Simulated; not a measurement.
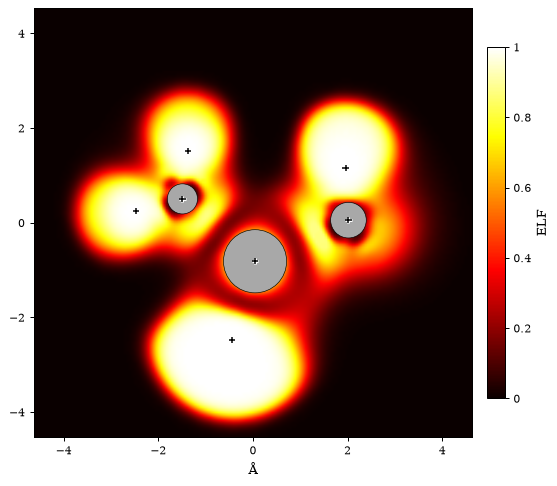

The electron localisation function on a plane through atoms (crosses mark nuclei in the plane; grey discs cover the cores).

All numbers below come from an electronic-structure code, isolated molecule in a Gaussian basis; Kohn-Sham density functional theory, functional PBE0.

Candidates:
A. CH₂AlGaSn (charge +1, doublet)
B. CH₆InN
C. C₂H₂GeSi

Which system is this?

Candidate B: CH₆InN on the plane of atoms In2, N3 and H8, which holds C, In, N and H. In–N (2.02 Å): the ELF peaks at about 0.85 in the valence shell of N, 0.6 Å from its nucleus, and drops to about 0.15 between the two atoms. C–In (2.16 Å): the ELF peaks at about 0.90 in the valence shell of C, 0.8 Å from its nucleus, and drops to about 0.20 between the two atoms.

Time and hardware: 3 timed runs behind this (inputs of 6 to 9 atoms) took 8.4 to 54 s of wall time each, on 2 threads of Intel Xeon at 2.5 GHz (Skylake/Cascade Lake). The hosts were shared, and the program was a development build.
